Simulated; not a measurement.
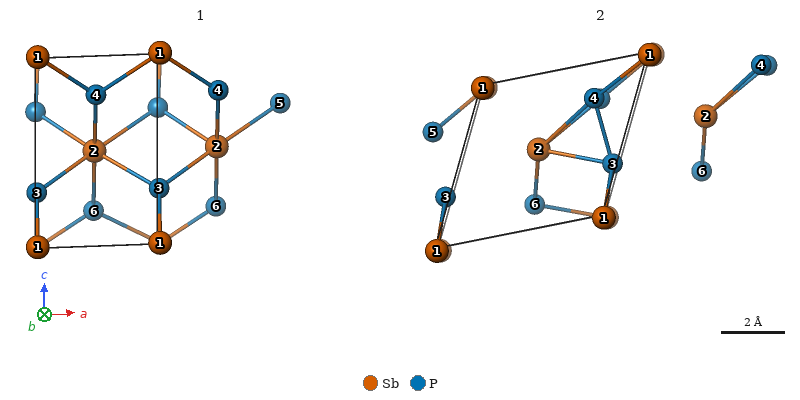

Two geometries of a crystal of SbP₂ (built on the rutile_136 type) (coarse preliminary run), drawn at one scale. One is the start of a relaxation, the other its converged end. A ball-and-stick model of the cell of the calculation, repeated 2 × 1 × 1 with one cell outlined, seen along the b axis.

Method: DFT PBE, scalar-relativistic, plane waves, PAW. Set-up: plane-wave cutoff 420 eV; k-point mesh 6 × 4 × 4; occupations gaussian; smearing width 0.1 eV; no spin polarisation; cell and atoms relaxed; force threshold 0.015 eV/Å; at most 120 steps.

Which of the two is the end point?

Answer. Structure 2 is the relaxed one. Over 46 accepted moves (55 points after the start) the energy falls by 3.918 eV per cell of the calculation. Largest force component: 1.1 eV/Å at the start, 0.0088 eV/Å at the end. Pressure: 2.94 GPa at the start and −0.02 GPa at the end. The line search rejected the trial steps at points 15, 20, 27, 30, 46, 48 of the run, counted from 0. At 3 points the geometry stayed and the basis and grid were re-selected for the new cell (energy shift of 0.145 eV per cell of the calculation at most each time). The largest move relative to the cell is that of P5, 1.30 Å roughly along [−3 −1 1]. Largest moves by element: P 1.30 Å, Sb 0.15 Å. The drawn cell changes as follows: a 3.925 → 5.459 Å (+39.1 %), b 6.155 → 5.985 Å (−2.8 %), c 6.095 → 5.427 Å (−11.0 %), α 91.0° → 90.8°, β 88.0° → 63.0°, γ 89.4° → 88.1°; the volume changes by +7.3 %. Among the contacts that change: P3–P4 3.665 → 2.249 Å, P4–P5 3.636 → 2.274 Å, Sb1–P4 2.586 → 3.904 Å, P5–P6 3.524 → 2.238 Å. Near contacts open: Sb1–P4 (2.59 → 3.90 Å), Sb1–P6 (2.44 → 3.54 Å), Sb2–P3 (2.59 → 3.54 Å), Sb2–P5 (2.57 → 3.48 Å). Among the angles between lasting bonds that change: Sb1–P4–Sb2 133.2° → 176.0°, P4–Sb2–P6 178.6° → 145.0°, Sb1–P3–Sb2 129.8° → 108.2°. The space group stays P1 (No. 1). The run took 12 min on 1 thread of Intel(R) Xeon(R) 6975P-C (Granite Rapids), on a shared host, peak memory 0.56 GiB.
